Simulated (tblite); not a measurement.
# Geometry relaxation of C₄H₁₀OS₂Si (part 1 of 2)

The run: geometry relaxation of C₄H₁₀OS₂Si, SMILES COC[SiH]1SCCS1. Method and program: GFN2-xTB geometry optimisation, gas phase (tblite 0.8.0).

It belongs to a series of runs on one base structure; here: H on Si replaced by CH2OCH3.

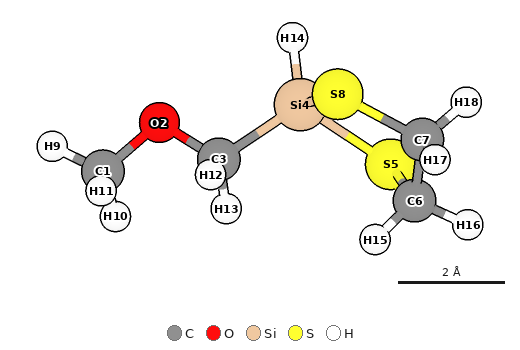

Fig. 1: The input geometry (ball-and-stick view, seen at a tilt; atoms are numbered from 1 in the order of the input).

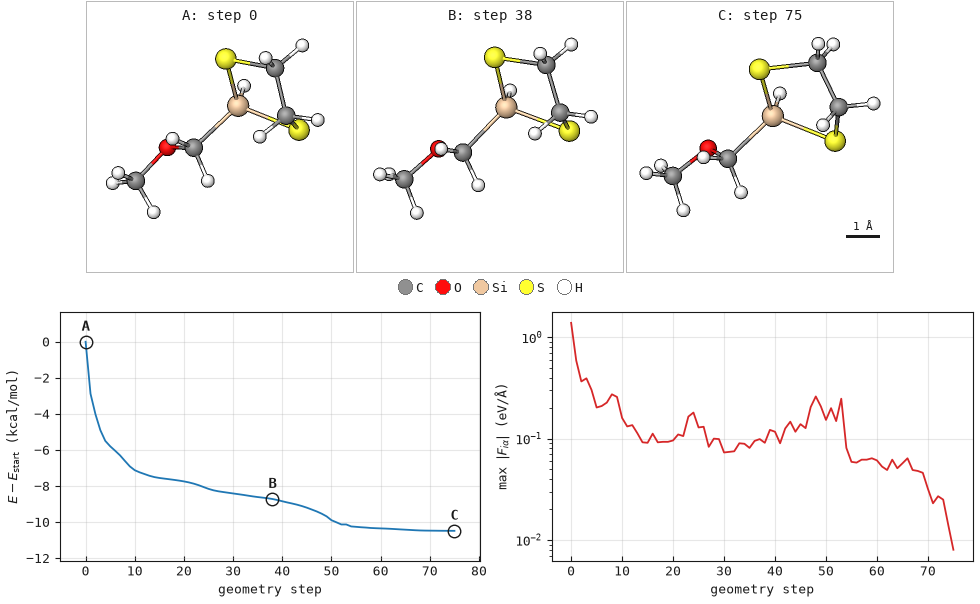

Fig. 2: Frames of the relaxation (ball-and-stick view, seen at a tilt) above the curves, on which the letters mark them (steps are counted from 0).

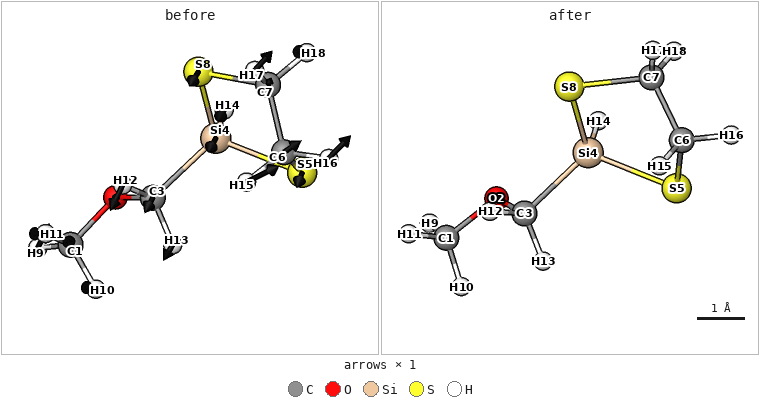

Fig. 3: Before (left) and after (right) the relaxation, at one scale (ball-and-stick view, seen at a tilt). The black arrows give the displacements, at true length. The atom that moves furthest after the best rigid fit is H15 (0.95 Å). By element the largest moves are H 0.95 Å, Si 0.62 Å, S 0.61 Å, C 0.48 Å, O 0.16 Å. Distances before and after: C7–H17 1.133 → 1.089 Å, C3–Si4 1.860 → 1.898 Å, O2–C3 1.383 → 1.411 Å, C6–H16 1.115 → 1.089 Å. Among the angles that change: O2–C3–Si4 112.8° → 103.2°, C1–O2–C3 105.5° → 113.1°, Si4–C3–H12 106.5° → 113.1°. Over 75 geometry steps the energy falls by 10.5 kcal/mol. The largest force component goes from 1.4 to 0.008 eV/Å. (Atoms are counted from 1 in the order of the input.)

The input that produced these results follows, with the program's output.

### Input
```
{"job": {"kind": "relax", "xc": "GFN2-xTB", "basis": "xTB"}, "charge": 0, "multiplicity": 1}
C      3.475600     0.250900    -0.330400
O      2.492400    -0.679100     0.084700
C      1.277600    -0.091500    -0.217300
Si    -0.174200    -1.157100     0.249700
S     -1.761300    -1.044800    -1.216100
C     -2.566100     0.446600    -0.508400
C     -2.840700     0.145500     0.921600
S     -1.264000    -0.122500     1.800400
H      4.496400    -0.129500    -0.121300
H      3.336700     0.429100    -1.413000
H      3.280200     1.207300     0.209300
H      1.203100     0.831800     0.398400
H      1.216900     0.202700    -1.288700
H      0.174400    -2.524800     0.593400
H     -1.939800     1.342000    -0.653200
H     -3.543700     0.524300    -1.039000
H     -3.302900     1.056500     1.411300
H     -3.569200    -0.681200     1.106900
```

The first line tells a small driver script what to run in tblite; the rest is the geometry in Å.

Launched with:
```bash
OMP_NUM_THREADS=1 python <driver script> task.json out
```

### What the program printed
```
step      E/eV     max force
  0    -706.60951    1.923
  1    -706.73455    0.651
  2    -706.78363    0.438
  3    -706.82208    0.477
  4    -706.84780    0.358
  5    -706.86080    0.237
  6    -706.87146    0.221
  7    -706.88259    0.274
  8    -706.89610    0.321
  9    -706.90919    0.294
 10    -706.91838    0.179
 11    -706.92350    0.161
 12    -706.92765    0.149
 13    -706.93179    0.139
 14    -706.93489    0.110
 15    -706.93697    0.095
 16    -706.93853    0.115
 17    -706.94002    0.094
 18    -706.94159    0.111
 19    -706.94328    0.111
 20    -706.94525    0.106
 21    -706.94767    0.123
 22    -706.95067    0.120
 23    -706.95440    0.194
 24    -706.95885    0.211
 25    -706.96322    0.146
 26    -706.96664    0.145
 27    -706.96904    0.095
 28    -706.97083    0.109
 29    -706.97252    0.109
 30    -706.97423    0.095
 31    -706.97588    0.094
 32    -706.97757    0.094
 33    -706.97943    0.094
 34    -706.98127    0.091
 35    -706.98287    0.099
 36    -706.98426    0.096
 37    -706.98570    0.100
 38    -706.98754    0.103
 39    -706.99004    0.128
 40    -706.99297    0.133
 41    -706.99581    0.126
 42    -706.99841    0.137
 43    -707.00123    0.163
 44    -707.00458    0.144
 45    -707.00845    0.149
 46    -707.01291    0.154
 47    -707.01747    0.221
 48    -707.02283    0.265
 49    -707.02923    0.230
 50    -707.03857    0.184
 51    -707.04356    0.226
 52    -707.04877    0.152
 53    -707.04874    0.256
 54    -707.05351    0.098
 55    -707.05444    0.069
 56    -707.05546    0.063
 57    -707.05619    0.066
 58    -707.05721    0.070
 59    -707.05776    0.066
 60    -707.05824    0.062
 61    -707.05865    0.053
 62    -707.05923    0.050
 63    -707.05992    0.065
 64    -707.06063    0.063
 65    -707.06128    0.063
 66    -707.06194    0.069
 67    -707.06264    0.057
 68    -707.06317    0.050
 69    -707.06347    0.051
 70    -707.06362    0.033
 71    -707.06374    0.024
 72    -707.06390    0.028
 73    -707.06399    0.027
 74    -707.06405    0.017
 75    -707.06407    0.009
```

### Trajectory as extended XYZ (Å, eV, eV/Å), 27 of the 76 frames kept, from step=0 to step=75
```
18
Properties=species:S:1:pos:R:3:forces:R:3 step=0 energy=-706.60951
C     3.4756    0.2509   -0.3304    0.3000  -0.0310   0.2140
O     2.4924   -0.6791    0.0847    0.9120   0.0150  -0.3810
C     1.2776   -0.0915   -0.2173   -0.4730   0.8540   0.0070
Si   -0.1742   -1.1571    0.2497   -1.0020  -0.5940   0.3080
S    -1.7613   -1.0448   -1.2161    0.2230   0.0450  -0.4100
C    -2.5661    0.4466   -0.5084   -0.7340  -0.4330  -0.7430
C    -2.8407    0.1455    0.9216   -0.9540   0.9230   1.3910
S    -1.2640   -0.1225    1.8004   -0.0250  -0.0950   0.4340
H     4.4964   -0.1295   -0.1213   -0.7320   0.1560  -0.0570
H     3.3367    0.4291   -1.4130    0.3480   0.0400   0.2420
H     3.2802    1.2073    0.2093    0.4480  -0.3550  -0.2650
H     1.2031    0.8318    0.3984   -0.0870   0.1250  -0.3720
H     1.2169    0.2027   -1.2887    0.1310  -0.0250   0.2790
H     0.1744   -2.5248    0.5934   -0.1500   0.0720  -0.0680
H    -1.9398    1.3420   -0.6532   -0.2980  -0.4300   0.0150
H    -3.5437    0.5243   -1.0390    0.7600   0.1770   0.1130
H    -3.3029    1.0565    1.4113    0.5050  -0.7890  -0.3500
H    -3.5692   -0.6812    1.1069    0.8280   0.3440  -0.3570
18
Properties=species:S:1:pos:R:3:forces:R:3 step=3 energy=-706.82208
C     3.4838    0.2539   -0.3303   -0.0710  -0.0160  -0.1070
O     2.5124   -0.6733    0.0622   -0.3900   0.0250  -0.0270
C     1.2580   -0.0735   -0.2093   -0.0560  -0.1920   0.0860
Si   -0.2216   -1.1760    0.2653    0.0180   0.1730   0.0660
S    -1.7529   -1.0408   -1.2437   -0.0130   0.0340  -0.1610
C    -2.5860    0.4207   -0.5128    0.0910  -0.0990   0.1340
C    -2.8575    0.1726    0.9531    0.3940  -0.1420  -0.2290
S    -1.2729   -0.1270    1.8307   -0.1330  -0.0520   0.2320
H     4.4703   -0.1279   -0.1199    0.1900  -0.1920   0.1080
H     3.3640    0.4348   -1.4020    0.2770   0.1480  -0.2030
H     3.3113    1.1947    0.1984    0.2400   0.1950   0.0810
H     1.1972    0.8510    0.3805   -0.0660   0.2070  -0.0750
H     1.2227    0.2039   -1.2759   -0.0790   0.0180   0.0480
H     0.1639   -2.5275    0.5904   -0.1480  -0.1070  -0.0090
H    -1.9621    1.3092   -0.6539   -0.0560  -0.1840  -0.0390
H    -3.5210    0.5364   -1.0473   -0.1240   0.0380  -0.1740
H    -3.2909    1.0452    1.4109   -0.1380   0.3440   0.2120
H    -3.5273   -0.6702    1.0919    0.0650  -0.1980   0.0550
18
Properties=species:S:1:pos:R:3:forces:R:3 step=6 energy=-706.87146
C     3.4855    0.2531   -0.3373    0.0940   0.0030   0.0180
O     2.4931   -0.6659    0.0506    0.0700   0.1220   0.0440
C     1.2407   -0.0713   -0.2005   -0.0320   0.1970  -0.0690
Si   -0.2410   -1.1705    0.2799    0.0890   0.0430   0.0260
S    -1.7481   -1.0369   -1.2680    0.0480  -0.0250   0.1230
C    -2.5907    0.4020   -0.5113   -0.0090   0.0930  -0.0970
C    -2.8432    0.1762    0.9570   -0.1550  -0.0260   0.0460
S    -1.2868   -0.1363    1.8662    0.0280  -0.0760  -0.0150
H     4.4701   -0.1478   -0.1092   -0.0750  -0.1600   0.0300
H     3.4050    0.4515   -1.4152    0.1210   0.0220   0.0170
H     3.3501    1.2039    0.1992    0.0930  -0.0430  -0.0230
H     1.1868    0.8766    0.3637   -0.0640   0.0150  -0.0130
H     1.2128    0.2053   -1.2661   -0.2100  -0.0110  -0.0670
H     0.1405   -2.5359    0.5871   -0.1800   0.0500  -0.0290
H    -1.9718    1.2815   -0.6600    0.1640   0.1060  -0.0720
H    -3.5201    0.5426   -1.0635   -0.0350  -0.0980   0.0660
H    -3.2923    1.0600    1.4233    0.0670  -0.1610  -0.1040
H    -3.4993   -0.6819    1.0923   -0.0130  -0.0520   0.1190
18
Properties=species:S:1:pos:R:3:forces:R:3 step=9 energy=-706.90919
C     3.5023    0.2529   -0.3417    0.0950   0.0620   0.0300
O     2.4778   -0.6349    0.0486    0.1530   0.1530  -0.1340
C     1.2243   -0.0417   -0.2048    0.0650   0.0770  -0.0470
Si   -0.2359   -1.1522    0.2960   -0.1020  -0.0680  -0.0090
S    -1.7369   -1.0377   -1.2641    0.0200  -0.0130   0.1220
C    -2.5899    0.4032   -0.5204    0.0440  -0.0470   0.1470
C    -2.8447    0.1660    0.9570    0.0190  -0.0280  -0.0390
S    -1.2965   -0.1577    1.8918   -0.0130   0.0310  -0.1360
H     4.4633   -0.1993   -0.0926   -0.1510  -0.0470  -0.0270
H     3.4637    0.4700   -1.4261   -0.0150  -0.1400   0.2580
H     3.4020    1.2093    0.1986    0.0710  -0.1270  -0.0630
H     1.1652    0.9064    0.3485   -0.0300   0.1450   0.0140
H     1.1628    0.2058   -1.2733   -0.0670   0.0520  -0.1150
H     0.0853   -2.5359    0.5792   -0.0650   0.0350  -0.0100
H    -1.9514    1.2764   -0.6781   -0.1210  -0.0330   0.0300
H    -3.5294    0.5289   -1.0663    0.1390  -0.0340   0.1110
H    -3.2872    1.0519    1.4197   -0.0090  -0.1430  -0.0580
H    -3.4835   -0.7053    1.1163   -0.0330   0.1280  -0.0740
18
Properties=species:S:1:pos:R:3:forces:R:3 step=12 energy=-706.92765
C     3.5184    0.2565   -0.3400   -0.0260  -0.0410   0.0390
O     2.4769   -0.6079    0.0362   -0.1360  -0.0610  -0.0010
C     1.2194   -0.0177   -0.2123   -0.0400   0.0330  -0.0330
Si   -0.2371   -1.1456    0.3022    0.0980   0.0430  -0.0440
S    -1.7306   -1.0408   -1.2521   -0.0340  -0.0610  -0.0320
C    -2.5839    0.3974   -0.5137    0.0420  -0.0710   0.0100
C    -2.8415    0.1573    0.9556    0.0390  -0.0140   0.0460
S    -1.3017   -0.1645    1.8937    0.0500   0.0680   0.0060
H     4.4511   -0.2340   -0.0847    0.0880  -0.0610   0.0310
H     3.4941    0.4672   -1.4144   -0.0070  -0.0340  -0.0870
H     3.4383    1.2066    0.1963    0.0690   0.0980   0.0790
H     1.1512    0.9355    0.3392    0.0170   0.0340  -0.0730
H     1.1305    0.2125   -1.2865    0.0360   0.0750   0.0010
H     0.0497   -2.5345    0.5747    0.0130  -0.0330   0.0160
H    -1.9529    1.2715   -0.6830   -0.0700   0.0120   0.0820
H    -3.5214    0.5179   -1.0569    0.0210  -0.0220   0.0330
H    -3.2877    1.0366    1.4141   -0.0670   0.0360   0.0360
H    -3.4814   -0.7075    1.1198   -0.0920  -0.0010  -0.1080
18
Properties=species:S:1:pos:R:3:forces:R:3 step=14 energy=-706.93489
C     3.5241    0.2554   -0.3356   -0.0210  -0.0550   0.0020
O     2.4687   -0.5999    0.0288   -0.0490  -0.0240   0.0720
C     1.2152   -0.0042   -0.2189   -0.0430   0.0460  -0.0400
Si   -0.2319   -1.1413    0.3006    0.0470   0.0110  -0.0120
S    -1.7307   -1.0475   -1.2484   -0.0060  -0.0620  -0.0420
C    -2.5778    0.3880   -0.5076   -0.0350   0.0200  -0.0530
C    -2.8373    0.1529    0.9589   -0.0920   0.0100   0.0590
S    -1.2995   -0.1606    1.8927    0.0760   0.0310   0.0550
H     4.4502   -0.2526   -0.0797    0.0120  -0.0110   0.0300
H     3.5046    0.4604   -1.4118    0.0150   0.0110  -0.0610
H     3.4593    1.2106    0.2006    0.0400  -0.0270   0.0320
H     1.1469    0.9522    0.3293    0.0260  -0.0070  -0.0720
H     1.1208    0.2226   -1.2934    0.0530   0.0760  -0.0060
H     0.0367   -2.5360    0.5742    0.0420   0.0190   0.0110
H    -1.9620    1.2697   -0.6769    0.0560   0.0440   0.0580
H    -3.5138    0.5113   -1.0485   -0.0720  -0.0440  -0.0130
H    -3.2936    1.0308    1.4139   -0.0120   0.0220   0.0190
H    -3.4885   -0.7057    1.1101   -0.0370  -0.0610  -0.0360
18
Properties=species:S:1:pos:R:3:forces:R:3 step=17 energy=-706.94002
C     3.5256    0.2493   -0.3332    0.0100  -0.0110  -0.0120
O     2.4596   -0.5954    0.0311    0.0280   0.0400   0.0040
C     1.2105    0.0077   -0.2275    0.0320   0.0010  -0.0140
Si   -0.2260   -1.1371    0.2979   -0.0620   0.0180   0.0010
S    -1.7320   -1.0566   -1.2481   -0.0190   0.0490   0.0360
C    -2.5776    0.3849   -0.5063   -0.0400   0.0160   0.0300
C    -2.8420    0.1496    0.9635    0.0030  -0.0140  -0.0410
S    -1.2923   -0.1543    1.8948   -0.0610   0.0020  -0.0390
H     4.4494   -0.2651   -0.0739   -0.0500  -0.0160   0.0030
H     3.5116    0.4558   -1.4130    0.0050  -0.0150   0.0590
H     3.4758    1.2070    0.2057    0.0020  -0.0920  -0.0210
H     1.1471    0.9637    0.3163   -0.0010   0.0460  -0.0120
H     1.1217    0.2381   -1.3005    0.0550   0.0340  -0.0430
H     0.0351   -2.5339    0.5753    0.0650   0.0480   0.0060
H    -1.9624    1.2718   -0.6663    0.0090  -0.0490   0.0130
H    -3.5168    0.5022   -1.0446   -0.0240  -0.0130  -0.0190
H    -3.2991    1.0293    1.4163    0.0040  -0.0250   0.0110
H    -3.4969   -0.7107    1.1009    0.0440  -0.0200   0.0380
18
Properties=species:S:1:pos:R:3:forces:R:3 step=20 energy=-706.94525
C     3.5297    0.2389   -0.3317    0.0060  -0.0120   0.0390
O     2.4509   -0.5841    0.0346   -0.0470  -0.0490  -0.0390
C     1.2078    0.0252   -0.2404    0.0030   0.0280   0.0040
Si   -0.2278   -1.1268    0.2955    0.0530   0.0800  -0.0320
S    -1.7370   -1.0589   -1.2435   -0.0410   0.0420   0.0040
C    -2.5856    0.3829   -0.5026   -0.0040  -0.0380   0.0000
C    -2.8490    0.1440    0.9649    0.0220  -0.0160   0.0000
S    -1.2949   -0.1478    1.8935   -0.0560  -0.0100  -0.0360
H     4.4411   -0.2873   -0.0653    0.0440  -0.0960  -0.0070
H     3.5247    0.4494   -1.4078   -0.0090  -0.0260  -0.0250
H     3.4988    1.1900    0.2097   -0.0220   0.0860   0.0380
H     1.1460    0.9862    0.2968   -0.0120   0.0130   0.0130
H     1.1313    0.2615   -1.3151    0.0370  -0.0540   0.0100
H     0.0431   -2.5218    0.5773    0.0660   0.0720   0.0010
H    -1.9610    1.2652   -0.6529   -0.0650  -0.0320  -0.0410
H    -3.5250    0.4897   -1.0443    0.0270   0.0580  -0.0030
H    -3.3049    1.0223    1.4212   -0.0340  -0.0410   0.0060
H    -3.4968   -0.7221    1.0984    0.0330  -0.0040   0.0670
18
Properties=species:S:1:pos:R:3:forces:R:3 step=23 energy=-706.95440
C     3.5375    0.2175   -0.3213    0.0030  -0.0060   0.0310
O     2.4312   -0.5740    0.0349    0.0130  -0.0160   0.0050
C     1.2068    0.0602   -0.2633   -0.0030   0.0330   0.0030
Si   -0.2232   -1.0937    0.2825    0.0350   0.0370  -0.0430
S    -1.7538   -1.0565   -1.2348    0.0580  -0.1320  -0.1090
C    -2.6033    0.3744   -0.4955   -0.0120  -0.0110  -0.0510
C    -2.8609    0.1311    0.9670   -0.0760   0.0000   0.0790
S    -1.3071   -0.1369    1.8822    0.1650  -0.0180   0.1010
H     4.4315   -0.3411   -0.0535   -0.0140  -0.0350  -0.0150
H     3.5406    0.4299   -1.3982    0.0130  -0.0230   0.0090
H     3.5298    1.1699    0.2227   -0.0010   0.0220   0.0100
H     1.1445    1.0265    0.2665    0.0340  -0.0250   0.0140
H     1.1613    0.2927   -1.3409   -0.0420  -0.0790   0.0290
H     0.0790   -2.4809    0.5815    0.0480   0.1130  -0.0260
H    -1.9715    1.2494   -0.6363   -0.0600   0.0970  -0.0800
H    -3.5365    0.4807   -1.0446   -0.0300   0.0980   0.0020
H    -3.3232    1.0008    1.4310   -0.0850  -0.0010  -0.0010
H    -3.4915   -0.7437    1.1082   -0.0450  -0.0530   0.0420
18
Properties=species:S:1:pos:R:3:forces:R:3 step=26 energy=-706.96664
C     3.5451    0.1899   -0.3044   -0.0030  -0.0030  -0.0340
O     2.4099   -0.5673    0.0374    0.0540   0.0690   0.0610
C     1.2103    0.1015   -0.2891    0.0340  -0.0490   0.0170
Si   -0.2147   -1.0453    0.2577   -0.1000  -0.0150   0.0000
S    -1.7692   -1.0664   -1.2381    0.0370  -0.0010  -0.0170
C    -2.6277    0.3630   -0.4916   -0.0030   0.0060   0.0240
C    -2.8814    0.1138    0.9766    0.0520  -0.0220  -0.0070
S    -1.3036   -0.1245    1.8766    0.0370   0.0330   0.0140
H     4.4188   -0.4078   -0.0430   -0.0780   0.0760   0.0200
H     3.5552    0.4010   -1.3835    0.0410   0.0020   0.0560
H     3.5588    1.1466    0.2401    0.0500  -0.1310  -0.0360
H     1.1513    1.0687    0.2355    0.0880   0.0040  -0.0070
H     1.1987    0.3159   -1.3682   -0.0970  -0.0080  -0.0190
H     0.1422   -2.4099    0.5831    0.0370   0.0290  -0.0380
H    -1.9971    1.2420   -0.6294   -0.0600   0.0300  -0.0380
H    -3.5561    0.4880   -1.0457   -0.0430  -0.0030   0.0430
H    -3.3597    0.9738    1.4438   -0.0410  -0.0200  -0.0200
H    -3.4896   -0.7767    1.1305   -0.0060   0.0040  -0.0190
18
Properties=species:S:1:pos:R:3:forces:R:3 step=29 energy=-706.97252
C     3.5528    0.1743   -0.2988   -0.0090  -0.0140   0.0080
O     2.3992   -0.5499    0.0428   -0.0330  -0.0370  -0.0050
C     1.2097    0.1267   -0.3027   -0.0170  -0.0030   0.0160
Si   -0.2189   -1.0188    0.2487    0.0450   0.0180   0.0240
S    -1.7723   -1.0715   -1.2411   -0.0420   0.0990   0.0150
C    -2.6395    0.3545   -0.4874   -0.0130   0.0050  -0.0040
C    -2.8860    0.1012    0.9827    0.0150   0.0080  -0.0230
S    -1.3000   -0.1152    1.8798   -0.0630   0.0510  -0.0420
H     4.4029   -0.4467   -0.0300    0.0410  -0.0080   0.0300
H     3.5810    0.3880   -1.3731    0.0010  -0.0050  -0.0560
H     3.5964    1.1230    0.2470    0.0280   0.0400   0.0370
H     1.1610    1.1006    0.2114    0.0500  -0.0150  -0.0180
H     1.1958    0.3306   -1.3857   -0.0330  -0.0340   0.0410
H     0.1656   -2.3730    0.5778    0.0350  -0.0200  -0.0310
H    -2.0168    1.2391   -0.6301   -0.0370   0.0010  -0.0060
H    -3.5703    0.4849   -1.0383   -0.0320  -0.0640   0.0610
H    -3.3825    0.9541    1.4471    0.0150  -0.0360  -0.0200
H    -3.4868   -0.7956    1.1380    0.0460   0.0130  -0.0280
```

Time and hardware: the GFN2-xTB geometry optimisation behind this (18 atoms in its input) took 0.76 s (wall time) on one thread of Arm Neoverse V1, with a peak memory of 0.18 GiB. The host was shared with other jobs.
